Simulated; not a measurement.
# Structure of InBi

InBi, orthorhombic, space group Cmcm (No. 63), with a = 6.097 Å, b = 6.679 Å and c = 5.519 Å. This is the relaxed structure, by LDA.

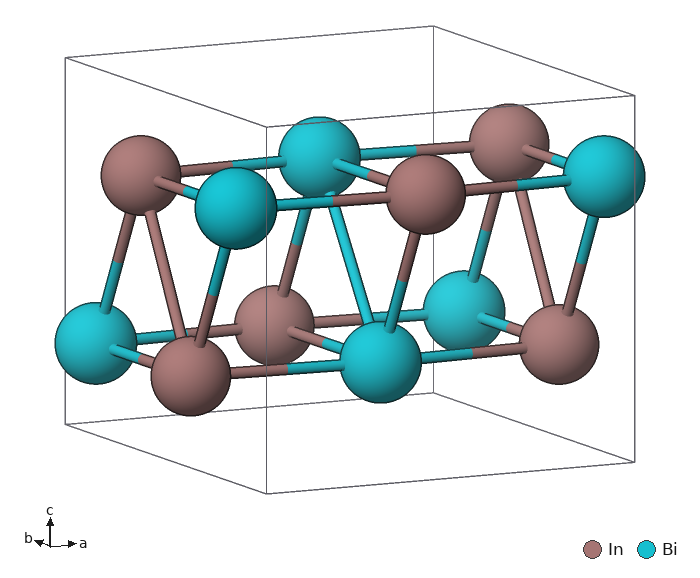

Thin lines mark the conventional cell.

Around each In lie six Bi and two In, seven at 3.05–3.22 Å and one at 3.53 Å. Around each Bi lie six In and two Bi, five at 3.05–3.15 Å and three at 3.43–3.53 Å.

With 4 formula units in a cell of 224.8 Å³ the density is 9.57 g/cm³. This arrangement was built for the calculation; it isn't taken from a measured crystal.

Run time: 29 s on 4 threads of Arm Neoverse V2, shared host (cell relaxation, LDA, InBi, 4 atoms, k-mesh 8×8×8, cutoff 420 eV).
